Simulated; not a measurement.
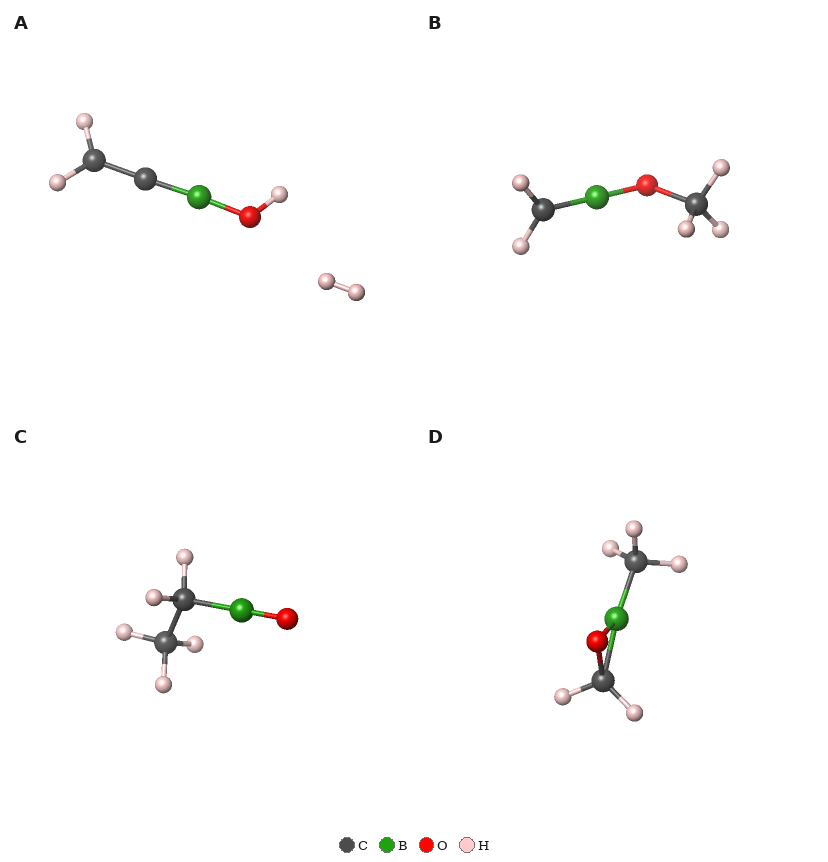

4 stationary structures of one formula. Geometries: PBE-D4/def2-SVP. Electronic energies: PBE-D4/def2-SVP, without zero-point energy. No frequency run is at hand to confirm each as a minimum. Each is one conformer, not always the lowest.

Question: Which structure is the most stable?

Answer: C is lowest; D lies 1.556 eV above it, B lies 2.354 eV above it, A lies 3.916 eV above it.

Cost: 4 timed runs behind this (inputs of 9 atoms) took 9.5 to 58 s of wall time each, on 2 threads of Arm Neoverse V2. The hosts were shared, so the times are rough. The program was a development build.
